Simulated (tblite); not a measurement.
C3H12OSi2: geometry relaxation (part 1 of 2)

The run: geometry relaxation of C3H12OSi2. Method and program: GFN2-xTB geometry optimisation, gas phase (tblite 0.8.0).

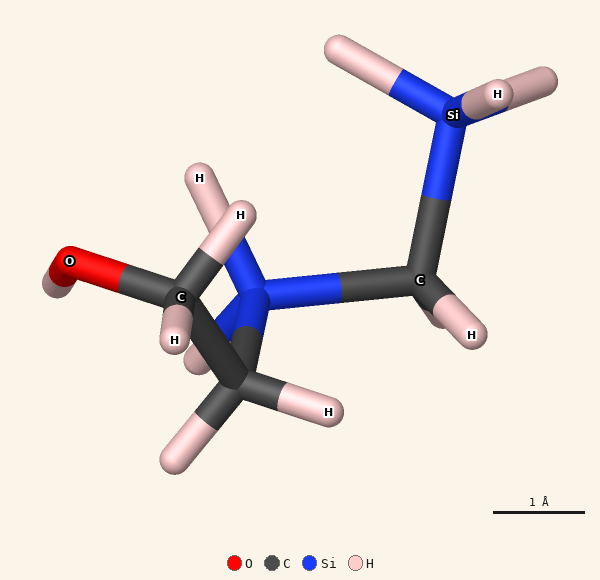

Fig. 1: The structure as given in the input (stick view, seen at a tilt).

### Results in brief

| quantity | value |
| --- | --- |
| outcome | converged |
| total energy | −545.3916 eV |
| hardware | 1 CPU thread, shared host |
| wall time | 2.3 s |
| peak memory | 0.18 GiB |

### Input file
```
{"job": {"kind": "relax", "xc": "GFN2-xTB", "basis": "xTB"}, "charge": 0, "multiplicity": 1}
O     -2.524200     0.257500    -1.211900
C     -2.136100     0.755100     0.026500
C     -1.428200    -0.387300     0.764200
Si     0.037400    -0.910500    -0.271800
C      1.634500    -0.573600     0.645300
Si     2.474300     0.811500    -0.315000
H     -2.159000    -0.615400    -1.436600
H     -1.324600     1.526400    -0.157800
H     -2.958700     1.173900     0.622900
H     -1.030000    -0.075800     1.743900
H     -2.171000    -1.218700     0.858600
H      0.003000    -0.171300    -1.537200
H     -0.014000    -2.343700    -0.550600
H      2.279400    -1.464400     0.752700
H      1.365900    -0.232100     1.682300
H      3.915500     0.594900    -0.241600
H      1.933400     0.789600    -1.672400
H      2.093700     2.090300     0.286900
```

The first line tells a small driver script what to run in tblite; the rest is the geometry in Å.

Launched with:
```bash
OMP_NUM_THREADS=1 python <driver script> task.json out
```

### What the program printed
```
step      E/eV     max force
  0    -544.67673    2.012
  1    -544.82399    0.738
  2    -544.89599    0.561
  3    -544.96181    0.719
  4    -545.00872    0.485
  5    -545.03126    0.481
  6    -545.05591    0.458
  7    -545.08406    0.481
  8    -545.10808    0.367
  9    -545.12538    0.378
 10    -545.14021    0.299
 11    -545.15500    0.372
 12    -545.16878    0.301
 13    -545.17948    0.260
 14    -545.18872    0.257
 15    -545.20071    0.358
 16    -545.21684    0.415
 17    -545.23158    0.327
 18    -545.24237    0.270
 19    -545.25055    0.215
 20    -545.25840    0.250
 21    -545.26716    0.280
 22    -545.27441    0.190
 23    -545.27865    0.299
 24    -545.28263    0.135
 25    -545.28523    0.121
 26    -545.28751    0.096
 27    -545.28915    0.090
 28    -545.29059    0.106
 29    -545.29179    0.099
 30    -545.29279    0.080
 31    -545.29370    0.076
 32    -545.29468    0.092
 33    -545.29562    0.069
 34    -545.29631    0.049
 35    -545.29676    0.044
 36    -545.29718    0.066
 37    -545.29778    0.073
 38    -545.29870    0.081
 39    -545.30010    0.098
 40    -545.30141    0.126
 41    -545.30271    0.126
 42    -545.30407    0.097
 43    -545.30540    0.069
 44    -545.30656    0.064
 45    -545.30764    0.067
 46    -545.30898    0.084
 47    -545.31064    0.092
 48    -545.31244    0.145
 49    -545.31352    0.231
 50    -545.31569    0.125
 51    -545.31738    0.119
 52    -545.32048    0.084
 53    -545.32186    0.096
 54    -545.32417    0.106
 55    -545.32584    0.096
 56    -545.32812    0.100
 57    -545.32975    0.088
 58    -545.33138    0.086
 59    -545.33285    0.111
 60    -545.33434    0.115
 61    -545.33617    0.092
 62    -545.33735    0.082
 63    -545.33877    0.108
 64    -545.34025    0.146
 65    -545.34219    0.160
 66    -545.34440    0.123
 67    -545.34642    0.112
 68    -545.34796    0.072
 69    -545.34911    0.076
 70    -545.35005    0.085
 71    -545.35103    0.106
 72    -545.35177    0.085
 73    -545.35274    0.072
 74    -545.35352    0.079
 75    -545.35422    0.081
 76    -545.35501    0.077
 77    -545.35586    0.079
 78    -545.35652    0.073
 79    -545.35699    0.060
 80    -545.35739    0.056
 81    -545.35784    0.060
 82    -545.35838    0.067
 83    -545.35902    0.079
 84    -545.35977    0.082
 85    -545.36063    0.067
 86    -545.36141    0.070
 87    -545.36204    0.066
 88    -545.36265    0.080
 89    -545.36328    0.063
 90    -545.36386    0.046
 91    -545.36422    0.056
 92    -545.36453    0.037
 93    -545.36495    0.049
 94    -545.36549    0.050
 95    -545.36597    0.050
 96    -545.36635    0.048
 97    -545.36669    0.050
 98    -545.36716    0.044
 99    -545.36781    0.061
100    -545.36848    0.065
101    -545.36899    0.059
102    -545.36941    0.051
103    -545.36990    0.054
104    -545.37060    0.067
105    -545.37141    0.063
106    -545.37204    0.054
107    -545.37235    0.052
108    -545.37255    0.036
109    -545.37280    0.046
110    -545.37318    0.044
111    -545.37354    0.033
112    -545.37379    0.056
113    -545.37394    0.029
114    -545.37409    0.037
115    -545.37425    0.028
116    -545.37442    0.031
117    -545.37461    0.036
118    -545.37483    0.053
119    -545.37507    0.055
120    -545.37530    0.058
121    -545.37548    0.046
122    -545.37560    0.024
123    -545.37569    0.030
124    -545.37579    0.035
125    -545.37596    0.058
126    -545.37624    0.071
127    -545.37662    0.061
128    -545.37694    0.050
129    -545.37718    0.078
130    -545.37743    0.052
131    -545.37783    0.074
132    -545.37852    0.080
133    -545.37942    0.078
134    -545.38003    0.072
135    -545.38058    0.072
136    -545.38106    0.050
137    -545.38148    0.039
138    -545.38173    0.043
139    -545.38198    0.043
140    -545.38224    0.046
141    -545.38258    0.041
142    -545.38297    0.040
143    -545.38335    0.040
144    -545.38365    0.049
145    -545.38389    0.030
146    -545.38410    0.033
147    -545.38437    0.032
148    -545.38463    0.036
149    -545.38494    0.041
150    -545.38521    0.033
151    -545.38544    0.029
152    -545.38563    0.028
153    -545.38582    0.030
154    -545.38597    0.032
155    -545.38613    0.036
156    -545.38628    0.025
157    -545.38645    0.021
158    -545.38652    0.019
159    -545.38670    0.019
160    -545.38678    0.019
161    -545.38687    0.017
162    -545.38692    0.016
163    -545.38698    0.018
164    -545.38705    0.018
165    -545.38711    0.020
166    -545.38716    0.016
167    -545.38720    0.014
168    -545.38723    0.016
169    -545.38726    0.013
170    -545.38730    0.013
171    -545.38732    0.011
172    -545.38734    0.012
173    -545.38737    0.014
174    -545.38739    0.012
175    -545.38741    0.014
176    -545.38744    0.017
177    -545.38748    0.017
178    -545.38753    0.018
179    -545.38759    0.030
180    -545.38769    0.039
181    -545.38782    0.041
182    -545.38799    0.036
183    -545.38820    0.033
184    -545.38842    0.031
185    -545.38862    0.033
186    -545.38885    0.037
187    -545.38910    0.040
188    -545.38938    0.039
189    -545.38969    0.044
190    -545.39000    0.041
191    -545.39021    0.040
192    -545.39047    0.037
193    -545.39066    0.039
194    -545.39086    0.046
195    -545.39102    0.043
196    -545.39120    0.033
197    -545.39131    0.031
198    -545.39141    0.018
199    -545.39147    0.016
200    -545.39151    0.012
201    -545.39154    0.017
202    -545.39157    0.012
203    -545.39159    0.008
```

### Trajectory as extended XYZ (Å, eV, eV/Å), 12 of the 204 frames kept, from step=0 to step=203
```
18
Properties=species:S:1:pos:R:3:forces:R:3 step=0 energy=-544.67673
O    -2.5242    0.2575   -1.2119   -1.2270   0.1890  -0.9510
C    -2.1361    0.7551    0.0265    1.9480  -0.3590   0.3550
C    -1.4282   -0.3873    0.7642   -0.7480  -0.1280   0.5950
Si    0.0374   -0.9105   -0.2718    0.3120  -0.8830  -0.4410
C     1.6345   -0.5736    0.6453    0.0480   0.0070   1.1510
Si    2.4743    0.8115   -0.3150    0.3680   0.3140   0.1850
H    -2.1590   -0.6154   -1.4366   -0.1650   0.5040   0.5290
H    -1.3246    1.5264   -0.1578   -0.9400  -0.0930   0.3010
H    -2.9587    1.1739    0.6229    0.0090  -0.0780  -0.5150
H    -1.0300   -0.0758    1.7439   -0.6930  -0.1560  -0.1710
H    -2.1710   -1.2187    0.8586    0.6080   0.6440   0.3570
H     0.0030   -0.1713   -1.5372   -0.0380  -0.1880  -0.0810
H    -0.0140   -2.3437   -0.5506   -0.1250  -0.2420  -0.1520
H     2.2794   -1.4644    0.7527   -0.4290   0.4930  -0.0980
H     1.3659   -0.2321    1.6823    0.5020  -0.3350  -0.8130
H     3.9155    0.5949   -0.2416    0.0900   0.1050  -0.1190
H     1.9334    0.7896   -1.6724    0.4170   0.1340  -0.1430
H     2.0937    2.0903    0.2869    0.0650   0.0730   0.0110
18
Properties=species:S:1:pos:R:3:forces:R:3 step=18 energy=-545.24237
O    -2.8685    0.3171   -1.1409    0.0800   0.0340   0.0560
C    -2.1869    0.7209    0.0232    0.0130  -0.0490   0.1090
C    -1.4841   -0.4298    0.7416    0.0610   0.0790   0.0260
Si    0.0385   -1.0659   -0.2433   -0.1020  -0.1310   0.0100
C     1.6795   -0.5387    0.5817   -0.1210  -0.0510  -0.0300
Si    2.6112    0.8848   -0.2873    0.0220  -0.0060   0.1300
H    -2.3539   -0.3679   -1.5800    0.0540   0.0700  -0.0530
H    -1.4413    1.5119   -0.1861   -0.1940  -0.0980  -0.1600
H    -2.9641    1.1443    0.6657    0.0070   0.1060   0.0280
H    -1.1552   -0.0479    1.7096    0.0040  -0.0420   0.0310
H    -2.2297   -1.2043    0.9538    0.2190   0.0200  -0.1260
H    -0.0040   -0.5415   -1.6203   -0.0180   0.0360   0.0090
H    -0.0943   -2.5246   -0.3964    0.0640  -0.0130   0.1000
H     2.3477   -1.4003    0.6309   -0.1050   0.0170  -0.0590
H     1.4782   -0.2639    1.6203    0.0850   0.0160  -0.0790
H     4.0565    0.7346   -0.1152    0.0600  -0.0810   0.0050
H     2.3146    0.9306   -1.7188   -0.0160  -0.0230   0.0050
H     2.2469    2.1470    0.3498   -0.1130   0.1140  -0.0010
18
Properties=species:S:1:pos:R:3:forces:R:3 step=37 energy=-545.29778
O    -2.9519    0.2610   -1.0698    0.0350   0.0030  -0.0040
C    -2.2078    0.7202    0.0336   -0.0360  -0.0080  -0.0310
C    -1.4561   -0.4038    0.7446    0.0380  -0.0280  -0.0360
Si    0.0320   -1.0869   -0.2425    0.0000   0.0020  -0.0260
C     1.6779   -0.5416    0.5434   -0.0230  -0.0410  -0.0240
Si    2.6181    0.9076   -0.2551   -0.0290  -0.0080  -0.0310
H    -2.3543   -0.1904   -1.6769   -0.0150   0.0240   0.0170
H    -1.5083    1.5087   -0.2813    0.0200   0.0150   0.0190
H    -2.9479    1.1663    0.7048    0.0030   0.0100  -0.0130
H    -1.1333   -0.0428    1.7216    0.0060   0.0180  -0.0180
H    -2.1726   -1.2051    0.9271   -0.0140  -0.0090   0.0480
H    -0.0478   -0.6427   -1.6502    0.0140  -0.0130   0.0700
H    -0.0425   -2.5564   -0.2507   -0.0220   0.0020  -0.0050
H     2.3401   -1.4057    0.5275    0.0270  -0.0390  -0.0300
H     1.5201   -0.3199    1.5986   -0.0050   0.0240   0.0230
H     4.0508    0.7190   -0.0187    0.0390   0.0390   0.0280
H     2.3898    0.9437   -1.7012   -0.0100  -0.0160   0.0000
H     2.1850    2.1752    0.3334   -0.0290   0.0250   0.0140
18
Properties=species:S:1:pos:R:3:forces:R:3 step=55 energy=-545.32584
O    -2.8742    0.2487   -1.0880    0.0330   0.0230  -0.0050
C    -2.1546    0.7330    0.0202   -0.0080   0.0110   0.0420
C    -1.3877   -0.3483    0.7810    0.0100  -0.0470  -0.0200
Si    0.0183   -1.1455   -0.2283    0.0630  -0.0130  -0.0490
C     1.7024   -0.6569    0.5123    0.0100   0.0210  -0.0330
Si    2.4956    0.9089   -0.2223   -0.0150   0.0250  -0.0370
H    -2.2587   -0.0250   -1.7772    0.0190  -0.0330   0.0880
H    -1.4623    1.5309   -0.2833   -0.0110   0.0200  -0.0260
H    -2.9121    1.1667    0.6771   -0.0600   0.0710  -0.0010
H    -0.9985    0.0952    1.6994   -0.0080   0.0170  -0.0510
H    -2.0996   -1.1156    1.0845   -0.0440   0.0020   0.0010
H    -0.0356   -0.6991   -1.6376   -0.0110  -0.0540   0.0680
H    -0.1532   -2.6059   -0.2158    0.0060   0.0070  -0.0120
H     2.3881   -1.4889    0.3499   -0.0020   0.0320   0.0420
H     1.6092   -0.5371    1.5933    0.0400  -0.0560  -0.0530
H     3.9122    1.0027    0.1472   -0.0310  -0.0200   0.0360
H     2.4014    0.8347   -1.6841    0.0170   0.0340   0.0220
H     1.8005    2.1078    0.2601   -0.0060  -0.0400  -0.0110
18
Properties=species:S:1:pos:R:3:forces:R:3 step=74 energy=-545.35352
O    -2.8092    0.3035   -1.0991   -0.0050   0.0030  -0.0040
C    -2.1079    0.7956    0.0160    0.0090  -0.0030   0.0130
C    -1.3439   -0.2864    0.7808    0.0080  -0.0080   0.0020
Si    0.0014   -1.2049   -0.2177    0.0310  -0.0160  -0.0250
C     1.7306   -0.7381    0.4160   -0.0110  -0.0090   0.0100
Si    2.3980    0.9326   -0.1966   -0.0020  -0.0480  -0.0020
H    -2.1784   -0.0779   -1.7196   -0.0130   0.0050   0.0270
H    -1.4281    1.6073   -0.2850    0.0500  -0.0590  -0.0150
H    -2.8754    1.2270    0.6657   -0.0230   0.0240  -0.0240
H    -0.9042    0.1796    1.6632    0.0170   0.0100   0.0030
H    -2.0743   -1.0106    1.1440   -0.0110  -0.0030  -0.0090
H    -0.0648   -0.8828   -1.6558   -0.0310   0.0060   0.0040
H    -0.2177   -2.6531   -0.0896   -0.0130  -0.0020   0.0100
H     2.4257   -1.5238    0.1219    0.0110   0.0180  -0.0430
H     1.7316   -0.7410    1.5056   -0.0210   0.0060   0.0330
H     3.7097    1.1844    0.4060    0.0100   0.0150  -0.0080
H     2.5242    0.8943   -1.6559    0.0080   0.0160   0.0140
H     1.4740    2.0004    0.1885   -0.0130   0.0440   0.0140
```

Hardware used: one thread of Arm Neoverse N1. The machine was shared with other jobs.
